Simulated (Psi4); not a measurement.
**CH6N+ (methanamine, conjugate acid): HSE06/def2-TZVP**

Aim: the energy change on altering one bond length of CH6N+ (methanamine, conjugate acid) at HSE06/def2-TZVP, from 2 runs. 

The results are computed with Psi4 1.11.

2 further runs of the same task are left out: 2 set aside as unsound or not needed.

### 1 Starting point

The species is CH6N+ (8 atoms), meant as a singlet with charge +1. SMILES: `C[NH3+]`. The coordinates come from a PBE0-D4/def2-TZVP relaxation.

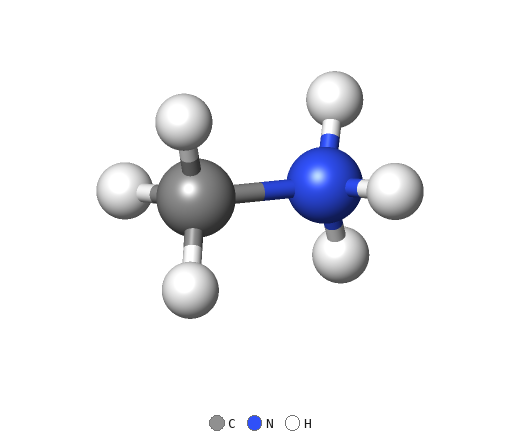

The structure, seen from a chosen angle (carbon grey, nitrogen blue, hydrogen white).

### 2 Energy and forces at HSE06/def2-TZVP

Contents of ch6n.xyz:

```xyz
8
CH6N
C     -0.225100     0.293000    -0.663400
N      0.218700    -0.284600     0.644500
H     -0.041000    -0.440800    -1.444600
H     -1.286800     0.519400    -0.597800
H      0.345600     1.199300    -0.851500
H      0.065500     0.371300     1.413900
H      1.214900    -0.515300     0.632300
H     -0.291800    -1.142300     0.866700
```

Contents of ch6n.py:

```python
import psi4

psi4.set_memory(1600000000)
psi4.set_num_threads(1)
psi4.core.set_output_file('ch6n.out', False)

with open('ch6n.xyz') as f:
    atoms = ''.join(f.readlines()[2:])
m = psi4.geometry('1 1\n' + atoms + 'symmetry c1')

psi4.set_options({
    'basis': 'def2-TZVP',
    'reference': 'rks',
    'puream': True,
    'e_convergence': 1e-09,
    'd_convergence': 1e-08,
    'scf_type': 'pk',
    'dft_radial_points': 99,
    'dft_spherical_points': 590,
})

E, wfn = psi4.gradient("hse06", molecule=m, return_wfn=True)
psi4.oeprop(wfn, "LOWDIN_CHARGES", "WIBERG_LOWDIN_INDICES", "MULLIKEN_CHARGES")
print('gradient / Eh bohr^-1')
print(E.np.round(6))
print(f'energy = {wfn.energy():.10f} Eh')
for k, v in sorted(psi4.core.scalar_variables().items()):
    print(f'{k:45s} {v:18.10f}')
```

Started as:

```
python ch6n.py
```

ch6n.out:

```text
[...]
  Running in c1 symmetry.
[...]
  Nuclear repulsion =   47.967518291850354
[...]
  Multiplicity = 1
[...]
  Nalpha       = 9
  Nbeta        = 9
[...]
    Number of basis functions: 98
[...]
   @RKS iter   1:   -95.95651471368473    5.11231e-02   6.68224e-03 ADIIS/DIIS
[...]
   @RKS iter   9:   -96.14242625997002    7.35838e-11   3.28947e-09 DIIS
[...]
    Orbital Energies [Eh]
    ---------------------
    Doubly Occupied:
       1A    -14.715761     2A    -10.467713     3A     -1.236405
       4A     -0.941472     5A     -0.808644     6A     -0.808619
       7A     -0.709369     8A     -0.622683     9A     -0.622637
[...]
  @RKS Final Energy:   -96.14242625997002
   => Energetics <=
    Nuclear Repulsion Energy =             47.9675182918503538
    One-Electron Energy =                -218.3655222455712419
    Two-Electron Energy =                  85.3287047738978544
    DFT Exchange-Correlation Energy =     -11.0731270801469943
    Empirical Dispersion Energy =           0.0000000000000000
    VV10 Nonlocal Energy =                  0.0000000000000000
    Total Energy =                        -96.1424262599700228
[...]
 Multipole Moments:
 ------------------------------------------------------------------------------------
     Multipole            Electronic (a.u.)      Nuclear  (a.u.)        Total (a.u.)
 ------------------------------------------------------------------------------------
 L = 1.  Multiply by 2.5417464519 to convert [e a0] to [Debye]
 Dipole X            :          0.3168478           -0.0591378            0.2577100
 Dipole Y            :         -0.4121004            0.0767526           -0.3353478
 Dipole Z            :          0.9334044           -0.1740875            0.7593169
 Magnitude           :                                                    0.8691575
[...]
  -Total Gradient:
     Atom            X                  Y                   Z
    ------   -----------------  -----------------  -----------------
       1        0.000239335227    -0.000153590587     0.000443295384
       2       -0.000202336494     0.000173934170    -0.000391232841
       3        0.000037340649    -0.000170264811    -0.000151711704
       4       -0.000268680017     0.000037694301     0.000033507329
       5        0.000106100751     0.000149327688    -0.000013675366
       6       -0.000040178899     0.000160816650     0.000125749803
       7        0.000253100280    -0.000038872070    -0.000045452222
       8       -0.000122256591    -0.000162164629     0.000006215482
[...]
  Mulliken Charges: (a.u.)
   Center  Symbol    Alpha    Beta     Spin     Total
       1     C     3.16436  3.16436  0.00000 -0.32872
       2     N     3.64853  3.64853  0.00000 -0.29706
       3     H     0.39620  0.39620  0.00000  0.20760
       4     H     0.39620  0.39620  0.00000  0.20760
       5     H     0.39620  0.39620  0.00000  0.20760
       6     H     0.33284  0.33284  0.00000  0.33432
       7     H     0.33283  0.33283  0.00000  0.33434
       8     H     0.33284  0.33284  0.00000  0.33432
   Total alpha =  9.00000, Total beta =  9.00000, Total charge =  1.00000
[...]
```

On the terminal:

```text
gradient / Eh bohr^-1
[[ 2.39e-04 -1.54e-04  4.43e-04]
 [-2.02e-04  1.74e-04 -3.91e-04]
 [ 3.70e-05 -1.70e-04 -1.52e-04]
 [-2.69e-04  3.80e-05  3.40e-05]
 [ 1.06e-04  1.49e-04 -1.40e-05]
 [-4.00e-05  1.61e-04  1.26e-04]
 [ 2.53e-04 -3.90e-05 -4.50e-05]
 [-1.22e-04 -1.62e-04  6.00e-06]]
energy = -96.1424262600 Eh
CURRENT ENERGY                                    -96.1424262600
CURRENT REFERENCE ENERGY                          -96.1424262600
DD SOLVATION ENERGY                                 0.0000000000
DFT FUNCTIONAL TOTAL ENERGY                       -96.1424262600
DFT TOTAL ENERGY                                  -96.1424262600
DFT VV10 ENERGY                                     0.0000000000
DFT XC ENERGY                                     -11.0731270801
GRID ELECTRONS ALPHA                                8.9999999736
GRID ELECTRONS BETA                                 8.9999999736
GRID ELECTRONS TOTAL                               17.9999999471
NUCLEAR REPULSION ENERGY                           47.9675182919
ONE-ELECTRON ENERGY                              -218.3655222456
PCM POLARIZATION ENERGY                             0.0000000000
PE ENERGY                                           0.0000000000
SCF ITERATION ENERGY                              -96.1424262600
SCF ITERATIONS                                      9.0000000000
SCF TOTAL ENERGY                                  -96.1424262600
TWO-ELECTRON ENERGY                                85.3287047739
XC GRID RADIAL POINTS                              99.0000000000
XC GRID SPHERICAL POINTS                          590.0000000000
XC GRID TOTAL POINTS                           444195.0000000000
```

Run time: 32 s. Hardware: 1 thread of Intel Xeon 6975P-C (Granite Rapids), shared host; peak memory 0.9 GiB.

### 3 The distorted shape

Contents of ch6n.xyz:

```xyz
8
CH6N
C     -1.022015     0.477550    -0.653641
N     -0.578215    -0.100050     0.654259
H     -0.837915    -0.256250    -1.434841
H     -2.083715     0.703950    -0.588041
H     -0.451315     1.383850    -0.841741
H     -0.731415     0.555850     1.423659
H      1.214900    -0.515300     0.632300
H     -1.088715    -0.957750     0.876459
```

Contents of run.py:

```python
import psi4

psi4.set_memory(1600000000)
psi4.set_num_threads(1)
psi4.set_output_file('psi4.out', False)

with open('ch6n.xyz') as f:
    atoms = ''.join(f.readlines()[2:])
mol = psi4.geometry('1 1\n' + atoms + 'symmetry c1\nno_reorient\nno_com')

psi4.set_options({
    'basis': 'def2-TZVP',
    'reference': 'rks',
    'puream': True,
    'e_convergence': 1e-09,
    'd_convergence': 1e-08,
    'scf_type': 'pk',
    'dft_radial_points': 99,
    'dft_spherical_points': 590,
})

result, w = psi4.gradient('hse06', molecule=mol, return_wfn=True)
print('gradient / Eh bohr^-1')
print(result.np.round(6))
print(f'energy = {w.energy():.10f} Eh')
```

Started as:

```
python run.py
```

psi4.out:

```text
[...]
  Running in c1 symmetry.
[...]
  Nuclear repulsion =   45.690514292435132
[...]
  Multiplicity = 1
[...]
  Nalpha       = 9
  Nbeta        = 9
[...]
    Number of basis functions: 98
[...]
   @RKS iter   1:   -95.70910567367214    5.30154e-02   7.59321e-03 DIIS/ADIIS
[...]
   @RKS iter  11:   -96.00674839646808   -7.74492e-12   1.43609e-09 DIIS
[...]
    Orbital Energies [Eh]
    ---------------------
    Doubly Occupied:
       1A    -14.710875     2A    -10.457214     3A     -1.179486
       4A     -0.917050     5A     -0.779549     6A     -0.705642
       7A     -0.668185     8A     -0.609479     9A     -0.576376
[...]
  @RKS Final Energy:   -96.00674839646808
   => Energetics <=
    Nuclear Repulsion Energy =             45.6905142924351324
    One-Electron Energy =                -214.2912735812546998
    Two-Electron Energy =                  83.5339539674292411
    DFT Exchange-Correlation Energy =     -10.9399430750777569
    Empirical Dispersion Energy =           0.0000000000000000
    VV10 Nonlocal Energy =                  0.0000000000000000
    Total Energy =                        -96.0067483964680832
[...]
 Multipole Moments:
 ------------------------------------------------------------------------------------
     Multipole            Electronic (a.u.)      Nuclear  (a.u.)        Total (a.u.)
 ------------------------------------------------------------------------------------
 L = 1.  Multiply by 2.5417464519 to convert [e a0] to [Debye]
 Dipole X            :         26.0750221          -26.7543078           -0.6792857
 Dipole Y            :         -5.9497732            5.8190337           -0.1307395
 Dipole Z            :         -0.5663577            1.3714914            0.8051337
 Magnitude           :                                                    1.0614906
[...]
  -Total Gradient:
     Atom            X                  Y                   Z
    ------   -----------------  -----------------  -----------------
       1       -0.016873272208     0.007283500209    -0.008970717704
       2       -0.049850922826     0.006921819786     0.013359829342
       3        0.001516527390    -0.000750940645     0.000510131113
       4        0.003844316763    -0.000165708931    -0.002077903170
       5        0.001580370147    -0.000442159198     0.000642684935
       6       -0.010517324392     0.001146863126    -0.000189203345
       7        0.080255570052    -0.017517889241    -0.003934156727
       8       -0.009958740488     0.003522809831     0.000666338367
[...]
```

Standard output:

```text
gradient / Eh bohr^-1
[[-0.016873  0.007284 -0.008971]
 [-0.049851  0.006922  0.01336 ]
 [ 0.001517 -0.000751  0.00051 ]
 [ 0.003844 -0.000166 -0.002078]
 [ 0.00158  -0.000442  0.000643]
 [-0.010517  0.001147 -0.000189]
 [ 0.080256 -0.017518 -0.003934]
 [-0.009959  0.003523  0.000666]]
energy = -96.0067483965 Eh
```

It took 36 s on 1 thread of Intel Xeon 6975P-C (Granite Rapids), shared host; peak memory 0.9 GiB.

### 4 Results

At HSE06/def2-TZVP:

| quantity | value |
| --- | --- |
| first shape: total energy | -96.14243 Eh |
| first shape: HOMO energy | -16.94 eV |
| first shape: LUMO energy | -5.70 eV |
| first shape: HOMO–LUMO gap | 11.25 eV |
| first shape: largest force on an atom | 0.027 eV/Å |
| distorted shape: total energy | -96.00675 Eh |
| distorted shape: HOMO energy | -15.68 eV |
| distorted shape: LUMO energy | -10.38 eV |
| distorted shape: HOMO–LUMO gap | 5.30 eV |
| distorted shape: largest force on an atom | 4.229 eV/Å |
| energy change with the N2–H7 bond stretched from 1.023 to 1.841 Å | 3.692 eV |

In words: With the N2–H7 bond stretched from 1.023 to 1.841 Å the energy rises by 3.69 eV (85 kcal/mol).
